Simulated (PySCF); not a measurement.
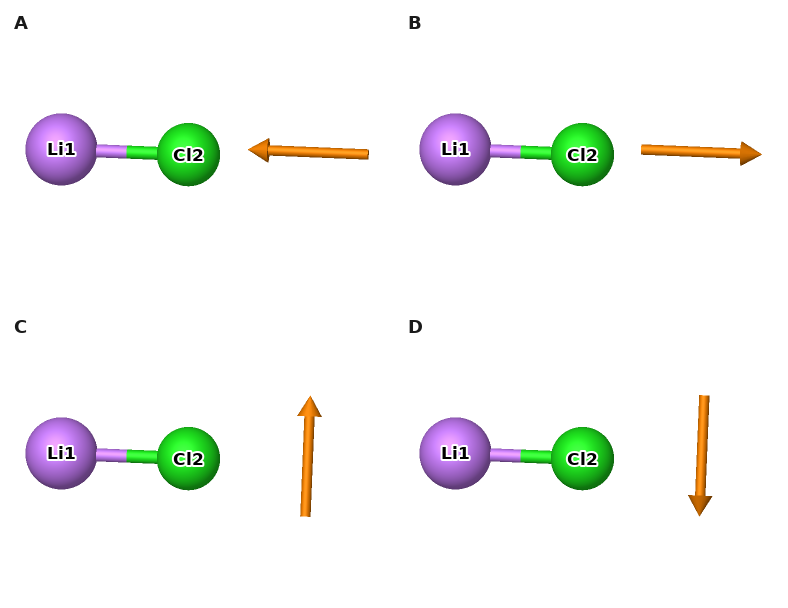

The same molecule four times, each with an arrow. The geometry was computed by an optimisation with GFN2-xTB. No frequency run is at hand to confirm it as a minimum. Method: ωB97X-D/def2-SVPD, gas phase (PySCF 2.14.0).

Which arrow points along the dipole moment, from the negative to the positive end?

Answer. A. The dipole moment is 6.97 D; it points from the side of Cl2 to the side of Li1 (the outermost atoms at the two ends).

The geometry is semi-empirical. Around Li such bond lengths and angles can be off by a tenth of an ångström or more and by several degrees, and values that hang on the shape move with them.

Time and hardware: the TDDFT wB97X-D/def2-SVPD run behind this (2 atoms in its input) took 0.9 s of wall time on one thread (processor not recorded).
